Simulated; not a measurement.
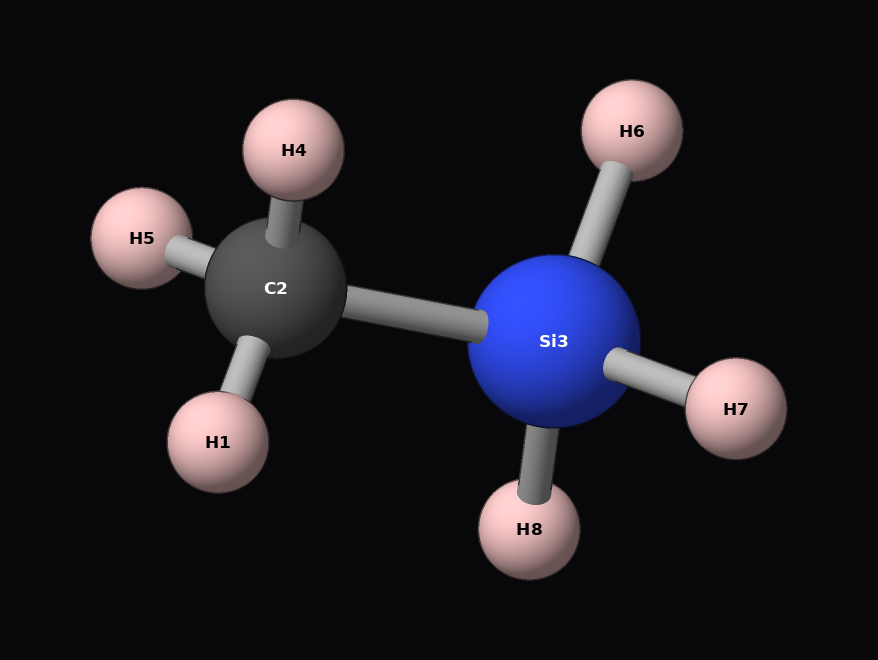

The questions are on Mulliken charges. The computed structure is the end point of a PBE0-D4/def2-TZVP optimisation. Properties computed with RKS PBE0-D4/def2-TZVP.

### Which atom carries the highest charge (most positive or least negative)?

Si3 (0.16 e).

### And the lowest?

C2 (−0.50 e).

List the Mulliken charges.

| atom | value (e) |
| --- | --- |
| H1 | 0.14 |
| C2 | −0.50 |
| Si3 | 0.16 |
| H4 | 0.14 |
| H5 | 0.14 |
| H6 | −0.03 |
| H7 | −0.03 |
| H8 | −0.03 |

Mulliken values depend strongly on the basis set and can even reverse the polarity of a bond.

Run time: the PBE0-D4/def2-TZVP vibrational analysis behind this (8 atoms in its input) took 13 s of wall time on 8 threads of Arm Neoverse V1. The host was shared, and the program was a development build.
